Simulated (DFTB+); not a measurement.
## Single-point calculation of C2H9FOSi2

System: C2H9FOSi2, SMILES FCC[SiH2]O[SiH3].
Method: GFN1-xTB, R-SCC, dispersion built in, COSMO solvent dmso (DFTB+ 25.1).

The geometry: force field.

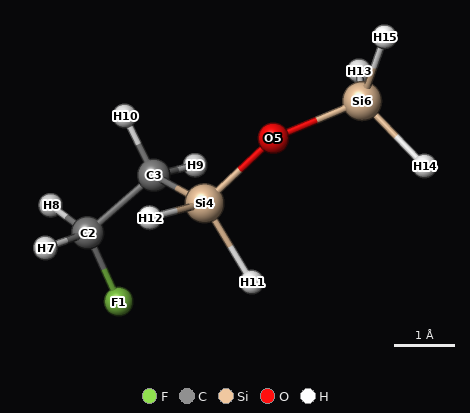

**Figure 1.** The structure as given in the input (ball-and-stick view, seen at a tilt; atoms are numbered from 1 in the order of the input).

**Input file (dftb_in.hsd)**
```
Geometry = GenFormat {
  <<< "start.gen"
}
Hamiltonian = xTB {
  Method = "GFN1-xTB"
  Solvation = Cosmo {
    Solvent = fromName {
      "dmso"
    }
    RadiiScaling {
      F = 1.1
      C = 1.1
      Si = 1.1
      O = 1.1
      H = 1.1
    }
    AngularGrid = 302
    FreeEnergyShift [kcal/mol] = 0.0
    Solver = DomainDecomposition {
      MaxMoment = 10
      Accuracy = 1e-08
    }
  }
}
Options {
  WriteResultsTag = Yes
}
InputVersion = 25.1
```

**File start.gen**
```
15 C
F C Si O H
   1  1      0.635600     -2.727000      1.252700
   2  2      1.562400     -1.848200      0.803900
   3  2      0.944400     -0.464200      0.562200
   4  3     -0.126300     -0.347900     -0.870500
   5  4     -0.736300      1.176500     -1.164100
   6  3     -1.776400      2.299700     -0.477900
   7  5      2.034600     -2.273800     -0.095600
   8  5      2.372500     -1.792300      1.576800
   9  5      0.452700     -0.131600      1.524000
  10  5      1.797000      0.245500      0.431900
  11  5     -1.384700     -1.236700     -0.632900
  12  5      0.524200     -0.817500     -2.068300
  13  5     -1.419400      2.568600      0.911000
  14  5     -3.185000      1.762400     -0.484200
  15  5     -1.717200      3.535800     -1.239800
```

Command:
```bash
dftb+ > output.log
```

**Output**
```
|  DFTB+ development version (commit: a23bfb2)

Reading input file 'dftb_in.hsd'
Parser version: 14

--------------------------------------------------------------------------------

Processed input in HSD format written to 'dftb_pin.hsd'

Starting initialization...
--------------------------------------------------------------------------------
OpenMP threads:              1
Chosen random seed:          197011287
Current stacksize:           unlimited
Mode:                        Static calculation
Self consistent charges:     Yes
SCC-tolerance:                 0.100000E-04
Max. scc iterations:                    100
Shell resolved Hubbard:      Yes
Spin polarisation:           No
Nr. of up electrons:            19.000000
Nr. of down electrons:          19.000000
Periodic boundaries:         No
Electronic solver:           Relatively robust
Mixer:                       Broyden mixer
Mixing parameter:                  0.200000
Nr. of chrg. vec. in memory:            100
Max. SCC-cycles:                        100
tblite library version:      0.3.0
-> parametrization:          GFN1-xTB
-> repulsion:                Yes
-> dispersion:               Yes
-> halogen bonding:          Yes
-> electrostatics:           Yes
   -> isotropic:             Yes
   -> anisotropic:           No
   -> third-order:           Yes
Electronic temperature:              0.950045E-03 H      0.258520E-01 eV
Initial charges:             Set automatically (system chrg:   0.000E+00)
Included shells:             F:  s, p
                             C:  s, p
                            Si:  s, p, d
                             O:  s, p
                             H:  s, s2
Solvation:                   conductor like screening model
Dielectric constant:           4.720000E+01
Free energy shift:             0.000000E+00 H      0.000000E+00 eV
Grid points:                   4.530000E+03 total           302 per atom
Solver:                      domain decomposition
SASA model:                  No
Solvated fields rescaled:    Yes
Extra options:
                             Mulliken analysis

--------------------------------------------------------------------------------

***  Geometry step: 0

 iSCC Total electronic   Diff electronic      SCC error
    1   -0.22803202E+02    0.00000000E+00    0.11969995E+01
    2   -0.22898045E+02   -0.22803202E+02    0.91337013E+00
    3   -0.22873104E+02   -0.94842452E-01    0.45089314E+00
    4   -0.22952617E+02    0.24940448E-01    0.24937782E+00
    5   -0.22950837E+02   -0.79512330E-01    0.91474181E-01
    6   -0.22953618E+02    0.17795593E-02    0.12442477E-01
    7   -0.22953511E+02   -0.27803317E-02    0.18466186E-01
    8   -0.22953637E+02    0.10644259E-03    0.54695394E-02
    9   -0.22953650E+02   -0.12558106E-03    0.87085516E-03
   10   -0.22953650E+02   -0.12951335E-04    0.72547081E-03
   11   -0.22953650E+02    0.99409370E-08    0.23650299E-03
   12   -0.22953650E+02   -0.99303826E-07    0.19939939E-03
   13   -0.22953650E+02   -0.39839883E-08    0.76981222E-04
   14   -0.22953650E+02   -0.84160163E-08    0.38268977E-05

Total Energy:                      -22.7992596224 H         -620.3994 eV
Extrapolated to 0K:                -22.7992596224 H         -620.3994 eV
Total Mermin free energy:          -22.7992596224 H         -620.3994 eV
Force related energy:              -22.7992596224 H         -620.3994 eV

Cavity information written to dftbp.cosmo

--------------------------------------------------------------------------------
--------------------------------------------------------------------------------
SCC                                    +       1.08 ( 98.4%)       1.09 ( 98.4%)
Post-geometry optimisation             +       0.01 (  1.0%)       0.01 (  0.9%)
--------------------------------------------------------------------------------
Missing                                +       0.01 (  0.6%)       0.01 (  0.7%)
Total                                  =       1.09 (100.0%)       1.10 (100.0%)
--------------------------------------------------------------------------------
```

**File band.out**
```
 KPT            1  SPIN            1  KWEIGHT    1.0000000000000000
     1    -23.3222  2.00000
     2    -21.0169  2.00000
     3    -17.8696  2.00000
     4    -17.5637  2.00000
     5    -16.8152  2.00000
     6    -16.1595  2.00000
     7    -15.9235  2.00000
     8    -15.8855  2.00000
     9    -15.4269  2.00000
    10    -15.0770  2.00000
    11    -15.0437  2.00000
    12    -14.5064  2.00000
    13    -13.7677  2.00000
    14    -13.3773  2.00000
    15    -13.0364  2.00000
    16    -12.4818  2.00000
    17    -12.3786  2.00000
    18    -12.1718  2.00000
    19    -11.7648  2.00000
    20     -5.3017  0.00000
    21     -4.6430  0.00000
    22     -4.3107  0.00000
    23     -4.2267  0.00000
    24     -3.8252  0.00000
    25     -2.8991  0.00000
    26     -2.5668  0.00000
    27     -2.4164  0.00000
    28     -1.7705  0.00000
    29     -1.3919  0.00000
    30     -1.3475  0.00000
    31     -1.1848  0.00000
    32     -1.0903  0.00000
    33     -0.8939  0.00000
    34     -0.4911  0.00000
    35     -0.0719  0.00000
    36      0.2060  0.00000
    37      0.4689  0.00000
    38      1.1664  0.00000
    39      1.7792  0.00000
    40      4.8597  0.00000
    41      6.0213  0.00000
    42      6.1505  0.00000
    43      7.0486  0.00000
    44      9.1391  0.00000
    45      9.7784  0.00000
    46     10.2043  0.00000
    47     28.2060  0.00000
    48     31.0892  0.00000
    49     32.4228  0.00000
    50     35.3824  0.00000
    51     37.2553  0.00000
    52     44.4149  0.00000
```

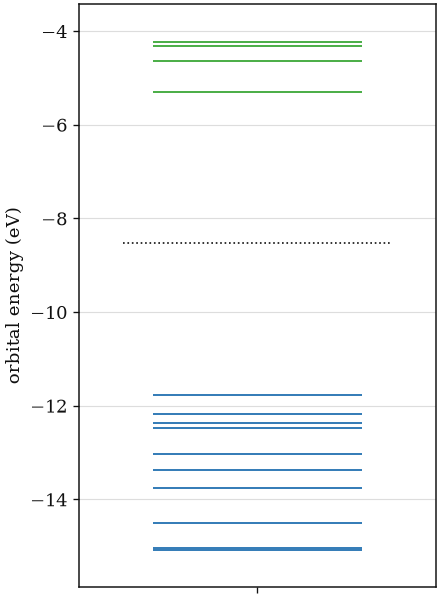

**Figure 2.** Orbital energies near the frontier; the dotted line parts filled from empty levels, and levels within 0.02 eV of each other stand side by side. Highest filled −11.76 eV, lowest empty −5.30 eV, 6.46 eV apart.

**Key numbers**

```csv
quantity,value
outcome,converged
Mermin free energy,−22.799260 hartree
solvation energy,−0.012858 hartree
basis functions,52
HOMO,−11.76 eV
LUMO,−5.30 eV
dipole moment,5.45 D
hardware,"1 thread of AMD EPYC (Zen 3), 24 GiB of memory available, shared host"
wall time,1.1 s
peak memory,0.071 GiB
```

**Remarks**

Settings noted for this run: angular_grid.
